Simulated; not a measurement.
# Geometry relaxation of C₂H₇OSi

- system: C₂H₇OSi, multiplicity 2
- method: wB97X-V/def2-SVP, UKS

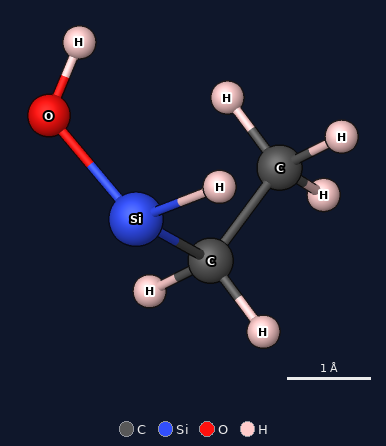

Figure 1. The starting structure (ball-and-stick view, seen at an oblique angle). Bond lengths as drawn: C–C 1.53 Å, C–H 1.09 to 1.10 Å, C–Si 1.87 Å, H–O 0.96 Å, H–Si 1.49 Å and O–Si 1.65 Å.

## Summary

| quantity | value |
| --- | --- |
| outcome | converged |
| total energy | −444.827407 hartree |
| basis functions | 95 |
| largest force | 0.009 eV/Å |
| ⟨S²⟩ | 0.751 |
| SCF solution under orbital rotations | stable |
| dipole moment | 0.61 D |
| hardware | 1 thread of Arm Neoverse V1, 24 GiB of memory available, shared host |
| wall time | 4.8 min |
| peak memory | 0.4 GiB |

## Input
```yaml
crystal:
  periodic: [false, false, false]
  atoms:
    - symbol: C
      position_ang: [-1.462000, -0.315100, -0.130400]
    - symbol: C
      position_ang: [-0.193100, -0.595200, 0.670600]
    - symbol: Si
      position_ang: [1.348100, 0.138200, -0.088600]
    - symbol: O
      position_ang: [1.258000, 1.782700, -0.229600]
    - symbol: H
      position_ang: [-1.384700, -0.701300, -1.150800]
    - symbol: H
      position_ang: [-1.659100, 0.758300, -0.198700]
    - symbol: H
      position_ang: [-2.341400, -0.775300, 0.326800]
    - symbol: H
      position_ang: [-0.292100, -0.210900, 1.691700]
    - symbol: H
      position_ang: [-0.031100, -1.675800, 0.767200]
    - symbol: H
      position_ang: [1.555800, -0.473500, -1.435500]
    - symbol: H
      position_ang: [0.748100, 2.137600, -0.957900]
basis:
  gaussian: {orbitals: def2-SVP}
magnetization: {spin_polarized: true, initial_magnetization: 1}
hamiltonian: {xc: {name: wB97X-V}}
relax: {}
```

Launched with:
```bash
dft run run.yaml --threads 1 --pin off --max-ram 3480MiB --events-out events.jsonl --progress --plain --runs-dir runs
```

## The program's output
```
The last accepted step is kept in runs//last_step.txt (removed where the run ends without a failure and the disk answers)
Functional definition: wB97X-V
  name "wB97X-V"
  parameter omega = 0.3/bohr
  parameter cx = 0.167
  parameter cx1 = 0.603
  parameter cx2 = 1.194
  parameter css0 = 0.556
  parameter css1 = -0.257
  parameter cos0 = 1.219
  parameter cos1 = -1.850
  parameter b = 6.0
  parameter c = 0.01
  exchange = spin_sum(e_x_unif_sr(omega)*poly(b97_u_x, 1 - cx, cx1, cx2)) + cx*exact_x_sr(omega) + exact_x_lr(omega)
  correlation = spin_sum(e_c_pw_same_spin*poly(b97_u_same, css0, css1))
      + integral(e_c_pw_opposite_spin*poly(b97_u_opposite, cos0, cos1)) + vv10(b, c)
1026 factors; integrals over basis functions are off by at most 4.7e-4 eV
356 factors; integrals over basis functions are off by at most 4.1e-7 eV
mean field evaluation 1: about -12099.1950 eV, gradient 3.5e1 eV
mean field evaluation 2: about -12100.1047 eV, gradient 3.3e1 eV
mean field evaluation 4: about -12104.1942 eV, gradient 1.4e0 eV
mean field evaluation 8: about -12104.2196 eV, gradient 2.9e-2 eV
mean field evaluation 16: about -12104.2196 eV, gradient 3.3e-5 eV
mean field -12104.21958628 eV, -444.8218652612 hartree, gradient 3.3e-5 eV, S^2 0.751062; 0 other end points of the search recorded, 0 dependent functions left out
the calculation of the forces begins
reference -12104.21958524 eV, -444.8218652228 hartree; 21, 20 occupied and 74, 75 virtual orbitals, 1026 factors
relax step   1: F+E_penalty+E_count = -12104.21958628 eV  Δ(F+E_penalty+E_count) = +0.000e0 eV  max|allowed force component| = 5.227e-1 eV/Å  Δτ_max = 0.0000 Å  (28 SCF iters, accepted)
these checks for a lower state are left out or cut short: starts, cluster_reference, orbital_swaps, neighbouring_geometries, increment
1026 factors; integrals over basis functions are off by at most 4.8e-4 eV
356 factors; integrals over basis functions are off by at most 4.2e-7 eV
mean field -12104.25099596 eV, -444.8230195455 hartree, gradient 6.0e-5 eV, S^2 0.751111; 0 other end points of the search recorded, 0 dependent functions left out
[... from here on the field's lines of each further geometry are left out, up to the last ...]
relax step   2: F+E_penalty+E_count = -12104.25099596 eV  Δ(F+E_penalty+E_count) = -3.141e-2 eV  max|allowed force component| = 3.889e-1 eV/Å  Δτ_max = 0.0602 Å  (29 SCF iters, accepted)
relax step   3: F+E_penalty+E_count = -12104.23728956 eV  Δ(F+E_penalty+E_count) = +1.371e-2 eV  max|allowed force component| = 1.735e0 eV/Å  Δτ_max = 0.1729 Å  (32 SCF iters, rejected (line search))
relax step   4: F+E_penalty+E_count = -12104.26874587 eV  Δ(F+E_penalty+E_count) = -1.775e-2 eV  max|allowed force component| = 3.821e-1 eV/Å  Δτ_max = 0.0865 Å  (33 SCF iters, accepted)
relax step   5: F+E_penalty+E_count = -12104.28136172 eV  Δ(F+E_penalty+E_count) = -1.262e-2 eV  max|allowed force component| = 9.086e-1 eV/Å  Δτ_max = 0.0961 Å  (31 SCF iters, accepted)
relax step   6: F+E_penalty+E_count = -12104.29267892 eV  Δ(F+E_penalty+E_count) = -1.132e-2 eV  max|allowed force component| = 1.275e0 eV/Å  Δτ_max = 0.1444 Å  (33 SCF iters, accepted)
relax step   7: F+E_penalty+E_count = -12104.33538805 eV  Δ(F+E_penalty+E_count) = -4.271e-2 eV  max|allowed force component| = 5.832e-1 eV/Å  Δτ_max = 0.2000 Å  (31 SCF iters, accepted)
relax step   8: F+E_penalty+E_count = -12104.29111018 eV  Δ(F+E_penalty+E_count) = +4.428e-2 eV  max|allowed force component| = 7.940e-1 eV/Å  Δτ_max = 0.2000 Å  (32 SCF iters, rejected (line search))
relax step   9: F+E_penalty+E_count = -12104.35774456 eV  Δ(F+E_penalty+E_count) = -2.236e-2 eV  max|allowed force component| = 2.261e-1 eV/Å  Δτ_max = 0.1000 Å  (32 SCF iters, accepted)
relax step  10: F+E_penalty+E_count = -12104.36483945 eV  Δ(F+E_penalty+E_count) = -7.095e-3 eV  max|allowed force component| = 2.387e-1 eV/Å  Δτ_max = 0.1000 Å  (28 SCF iters, accepted)
relax step  11: F+E_penalty+E_count = -12104.32815749 eV  Δ(F+E_penalty+E_count) = +3.668e-2 eV  max|allowed force component| = 6.603e-1 eV/Å  Δτ_max = 0.1500 Å  (33 SCF iters, rejected (line search))
relax step  12: F+E_penalty+E_count = -12104.36958959 eV  Δ(F+E_penalty+E_count) = -4.750e-3 eV  max|allowed force component| = 3.551e-2 eV/Å  Δτ_max = 0.0750 Å  (32 SCF iters, accepted)
relax step  13: F+E_penalty+E_count = -12104.37014502 eV  Δ(F+E_penalty+E_count) = -5.554e-4 eV  max|allowed force component| = 2.387e-2 eV/Å  Δτ_max = 0.0361 Å  (28 SCF iters, accepted)
relax step  14: F+E_penalty+E_count = -12104.37027292 eV  Δ(F+E_penalty+E_count) = -1.279e-4 eV  max|allowed force component| = 5.044e-2 eV/Å  Δτ_max = 0.0177 Å  (29 SCF iters, accepted)
the calculation of the forces begins
reference -12104.37037129 eV, -444.8274065080 hartree; 21, 20 occupied and 74, 75 virtual orbitals, 1026 factors
relax step  15: F+E_penalty+E_count = -12104.37037248 eV  Δ(F+E_penalty+E_count) = -9.956e-5 eV  max|allowed force component| = 7.652e-3 eV/Å  Δτ_max = 0.0026 Å  (27 SCF iters, accepted)
```

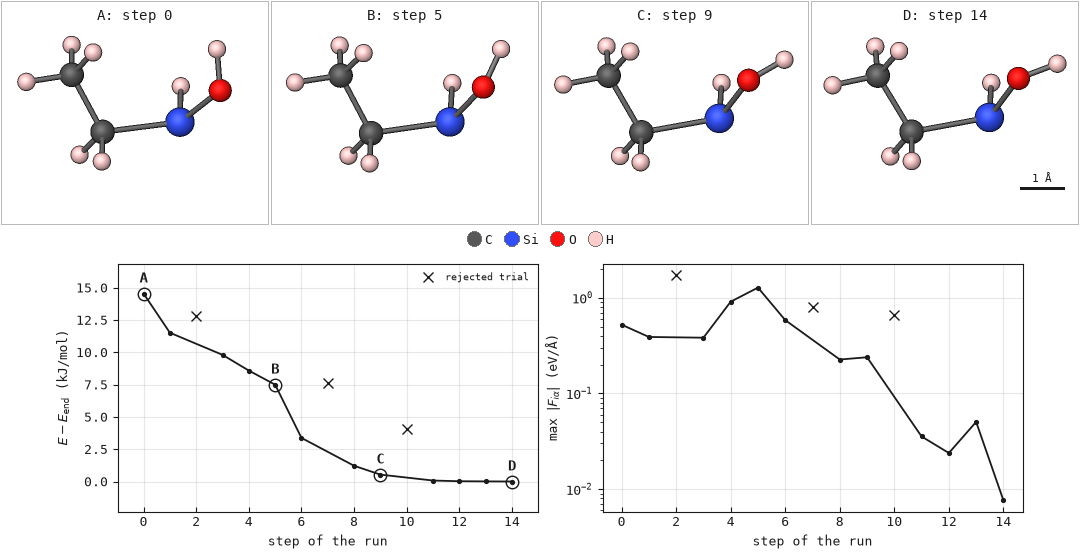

Figure 2. Frames of the relaxation (ball-and-stick view, seen at a tilt) above the curves, on which the letters mark them (the first geometry is step 0 here and step 1 in the log).

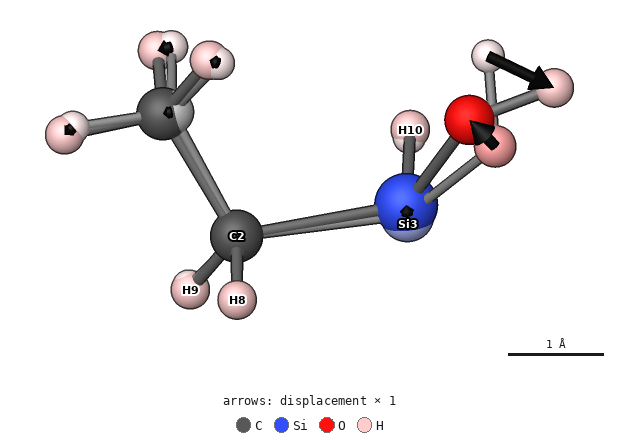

Figure 3. Start (faint) and end (solid) with the displacements as black arrows, at true length (ball-and-stick view, seen at a tilt). The two geometries are laid on each other by the best rigid fit. The largest move after the best rigid fit is that of H11, 0.78 Å. Largest moves by element: H 0.78 Å, O 0.41 Å, Si 0.11 Å, C 0.10 Å. Among the contacts that change: Si3–O4 1.653 → 1.679 Å, C2–Si3 1.868 → 1.884 Å, Si3–H10 1.494 → 1.510 Å, C1–C2 1.526 → 1.537 Å. Among the angles that change: C2–Si3–O4 112.4° → 105.5°. After 14 geometry steps the energy has fallen by 14.5 kJ/mol. Largest force component: 0.52 eV/Å at the start, 0.0077 eV/Å at the end. The line search rejected the trial steps at points 2, 7, 10 (counted from 0) and went back. (Atoms are counted from 1 in the order of the input.)

```
1026 factors; integrals over basis functions are off by at most 4.1e-4 eV
356 factors; integrals over basis functions are off by at most 4.6e-7 eV
mean field -12104.37037248 eV, -444.8274065517 hartree, gradient 1.3e-5 eV, S^2 0.751490; 1 other end points of the search recorded, 0 dependent functions left out
the calculation of the forces begins
reference -12104.37037129 eV, -444.8274065080 hartree; 21, 20 occupied and 74, 75 virtual orbitals, 1026 factors
Total energy: -12104.37037129 eV, -444.8274065080 hartree
Atom 0 at    -1.521433    -0.384375    -0.096732 Å, force    -0.002534    -0.000222     0.001651 eV/Å
Atom 1 at    -0.208976    -0.606319     0.672177 Å, force     0.005085     0.004711    -0.005308 eV/Å
Atom 2 at     1.275683     0.191645    -0.170454 Å, force    -0.007652    -0.001815     0.004600 eV/Å
Atom 3 at     0.869998     1.810297    -0.356837 Å, force    -0.001704    -0.000959     0.000584 eV/Å
Atom 4 at    -1.477063    -0.827280    -1.106337 Å, force     0.002691    -0.000144    -0.000932 eV/Å
Atom 5 at    -1.729089     0.691334    -0.215765 Å, force     0.002059    -0.000807     0.000620 eV/Å
Atom 6 at    -2.377686    -0.840251     0.428624 Å, force    -0.000359    -0.000905     0.000885 eV/Å
Atom 7 at    -0.289237    -0.197715     1.695372 Å, force     0.002205     0.000728    -0.001574 eV/Å
Atom 8 at     0.003636    -1.684782     0.788336 Å, force    -0.001767    -0.001439    -0.000017 eV/Å
Atom 9 at     1.517182    -0.443823    -1.518436 Å, force    -0.000368     0.001873     0.000785 eV/Å
Atom 10 at     1.483485     2.360968    -0.855148 Å, force     0.002342    -0.001022    -0.001294 eV/Å
Dipole moment:     0.103058     0.021526    -0.070587 e Å
```

## Trajectory as extended XYZ (Å, eV, eV/Å), 9 of the 15 frames kept, from step=1 to step=15
```
11
Properties=species:S:1:pos:R:3:forces:R:3 step=1 energy=-12104.21959
C    -1.4620   -0.3151   -0.1304    0.0701   0.0284   0.0044
C    -0.1931   -0.5952    0.6706   -0.1092  -0.0392   0.0859
Si    1.3481    0.1382   -0.0886    0.4512  -0.5078   0.0968
O     1.2580    1.7827   -0.2296   -0.0121   0.5227   0.1972
H    -1.3847   -0.7013   -1.1508    0.0109  -0.1272  -0.3274
H    -1.6591    0.7583   -0.1987   -0.0498   0.3504  -0.0265
H    -2.3414   -0.7753    0.3268   -0.2829  -0.1591   0.1617
H    -0.2921   -0.2109    1.6917   -0.0538   0.0924   0.3048
H    -0.0311   -1.6758    0.7672    0.0564  -0.2925   0.0309
H     1.5558   -0.4735   -1.4355    0.0344  -0.0932  -0.2364
H     0.7481    2.1376   -0.9579   -0.1153   0.2251  -0.2912
11
Properties=species:S:1:pos:R:3:forces:R:3 step=3 energy=-12104.23729 accepted=F
C    -1.4699   -0.3159   -0.1150   -0.0433   0.0344  -0.0071
C    -0.1991   -0.6338    0.6957   -0.0136  -0.0089   0.0527
Si    1.3477    0.1614   -0.0625   -0.0526  -0.0094  -0.0637
O     1.1331    1.8238   -0.2067   -0.5417   0.5331  -1.7342
H    -1.3974   -0.6941   -1.1535    0.0008   0.0398   0.1232
H    -1.6420    0.7767   -0.1672    0.0388  -0.1436   0.0067
H    -2.3689   -0.7734    0.3413    0.1073   0.0487  -0.0496
H    -0.3118   -0.2828    1.7408    0.0176  -0.0384  -0.1218
H    -0.0282   -1.7283    0.7528   -0.0133   0.1256  -0.0101
H     1.5751   -0.4310   -1.4369   -0.0206   0.0594   0.0684
H     0.9079    2.1672   -1.1240    0.5206  -0.6407   1.7355
11
Properties=species:S:1:pos:R:3:forces:R:3 step=5 energy=-12104.28136
C    -1.4631   -0.3243   -0.1213   -0.0360   0.0024   0.0202
C    -0.1974   -0.6329    0.6956    0.0137  -0.0351  -0.0276
Si    1.3370    0.1481   -0.0864    0.0335   0.0054   0.0635
O     1.0948    1.8087   -0.1772   -0.2350   0.2662  -0.9086
H    -1.3966   -0.7356   -1.1446   -0.0010   0.0082   0.0399
H    -1.6195    0.7654   -0.2087    0.0202  -0.0514   0.0121
H    -2.3632   -0.7550    0.3514    0.0147   0.0146  -0.0230
H    -0.3011   -0.2492    1.7268    0.0093  -0.0141  -0.0229
H    -0.0342   -1.7234    0.7825   -0.0155   0.0324   0.0002
H     1.5435   -0.4048   -1.4771   -0.0434   0.0412   0.0207
H     0.9463    2.1729   -1.0762    0.2395  -0.2700   0.8255
11
Properties=species:S:1:pos:R:3:forces:R:3 step=6 energy=-12104.29268
C    -1.4757   -0.3366   -0.1119    0.0114   0.0456  -0.0154
C    -0.2007   -0.6361    0.6936   -0.0103  -0.0124   0.0724
Si    1.3291    0.1680   -0.0739   -0.0951   0.0024  -0.0665
O     1.0373    1.8201   -0.1947   -0.0181   0.4371  -1.2746
H    -1.4100   -0.7416   -1.1374   -0.0026   0.0106   0.0245
H    -1.6384    0.7520   -0.1924    0.0088  -0.0391  -0.0040
H    -2.3713   -0.7757    0.3610    0.0343  -0.0051   0.0029
H    -0.3060   -0.2666    1.7295   -0.0076  -0.0207   0.0005
H    -0.0252   -1.7253    0.7693    0.0107   0.0232   0.0042
H     1.5226   -0.3809   -1.4667    0.0343   0.0040  -0.0059
H     1.0849    2.1925   -1.1116    0.0342  -0.4457   1.2619
11
Properties=species:S:1:pos:R:3:forces:R:3 step=8 energy=-12104.29111 accepted=F
C    -1.4743   -0.3618   -0.1021   -0.0531  -0.1545   0.2030
C    -0.2100   -0.6778    0.7185    0.1573   0.7940  -0.3159
Si    1.2196    0.2162   -0.1744    0.4633  -0.4863   0.2499
O     0.8178    1.8416   -0.3496   -0.2899  -0.3888   0.1344
H    -1.3913   -0.7842   -1.1135   -0.1003  -0.0375  -0.1472
H    -1.6277    0.7278   -0.1996    0.0916  -0.0947   0.0040
H    -2.3725   -0.7761    0.3711   -0.2297  -0.1336   0.0342
H    -0.3060   -0.2577    1.7343    0.0364   0.0327   0.0373
H    -0.0135   -1.7580    0.8539   -0.0106   0.1035  -0.2505
H     1.4910   -0.4115   -1.5369   -0.1933   0.1297   0.1980
H     1.4134    2.3112   -0.9369    0.1283   0.2355  -0.1472
11
Properties=species:S:1:pos:R:3:forces:R:3 step=10 energy=-12104.36484
C    -1.5064   -0.3685   -0.0987   -0.1106  -0.0464   0.0060
C    -0.2066   -0.6143    0.6831   -0.0401  -0.0090   0.0192
Si    1.2785    0.1935   -0.1419    0.1220  -0.1692   0.0438
O     0.8850    1.8105   -0.3123    0.0282   0.2387  -0.1744
H    -1.4566   -0.8013   -1.1129    0.0245   0.0149   0.0046
H    -1.7094    0.7100   -0.2083    0.0343  -0.0270   0.0177
H    -2.3736   -0.8269    0.4082    0.0183   0.0187  -0.0007
H    -0.2971   -0.2314    1.7156    0.0077   0.0153  -0.0213
H     0.0014   -1.6959    0.7765   -0.0079   0.0005  -0.0056
H     1.5176   -0.4205   -1.4997   -0.0093  -0.0016  -0.0173
H     1.4137    2.3145   -0.9447   -0.0670  -0.0350   0.1282
11
Properties=species:S:1:pos:R:3:forces:R:3 step=11 energy=-12104.32816 accepted=F
C    -1.5471   -0.4070   -0.0847    0.6603   0.4253  -0.2316
C    -0.2102   -0.6058    0.6542   -0.0824  -0.2410   0.1999
Si    1.3069    0.2001   -0.1518   -0.6331   0.1773  -0.4082
O     0.8637    1.8137   -0.4064    0.2547  -0.1943   0.1426
H    -1.4784   -0.8099   -1.1079   -0.1624  -0.0573  -0.0343
H    -1.7210    0.6740   -0.1671   -0.2533   0.1159  -0.1191
H    -2.4037   -0.8621    0.4306   -0.0026  -0.1335   0.1026
H    -0.2924   -0.1849    1.6691    0.0067  -0.0164   0.1633
H    -0.0185   -1.6879    0.7865    0.1678   0.0635   0.0287
H     1.5339   -0.4355   -1.5075    0.1587  -0.0372   0.1033
H     1.5133    2.3751   -0.8503   -0.1142  -0.1022   0.0527
11
Properties=species:S:1:pos:R:3:forces:R:3 step=13 energy=-12104.37015
C    -1.5218   -0.3833   -0.0964    0.0190   0.0046  -0.0087
C    -0.2091   -0.6083    0.6719   -0.0164  -0.0092  -0.0102
Si    1.2767    0.1892   -0.1684    0.0179   0.0193   0.0072
O     0.8724    1.8095   -0.3473   -0.0180  -0.0239  -0.0019
H    -1.4784   -0.8282   -1.1054   -0.0033  -0.0003   0.0060
H    -1.7237    0.6932   -0.2182   -0.0055  -0.0009   0.0031
H    -2.3797   -0.8345    0.4301    0.0000  -0.0008   0.0006
H    -0.2882   -0.1998    1.6953    0.0044   0.0015  -0.0037
H     0.0002   -1.6875    0.7881    0.0036   0.0009   0.0002
H     1.5271   -0.4379   -1.5194   -0.0193   0.0040   0.0107
H     1.4712    2.3574   -0.8655    0.0176   0.0046  -0.0034
11
Properties=species:S:1:pos:R:3:forces:R:3 step=15 energy=-12104.37037
C    -1.5214   -0.3844   -0.0967   -0.0025  -0.0002   0.0017
C    -0.2090   -0.6063    0.6722    0.0051   0.0047  -0.0053
Si    1.2757    0.1916   -0.1705   -0.0077  -0.0018   0.0046
O     0.8700    1.8103   -0.3568   -0.0017  -0.0010   0.0006
H    -1.4771   -0.8273   -1.1063    0.0027  -0.0001  -0.0009
H    -1.7291    0.6913   -0.2158    0.0021  -0.0008   0.0006
H    -2.3777   -0.8403    0.4286   -0.0004  -0.0009   0.0009
H    -0.2892   -0.1977    1.6954    0.0022   0.0007  -0.0016
H     0.0036   -1.6848    0.7883   -0.0018  -0.0014   0.0000
H     1.5172   -0.4438   -1.5184   -0.0004   0.0019   0.0008
H     1.4835    2.3610   -0.8551    0.0023  -0.0010  -0.0013
```
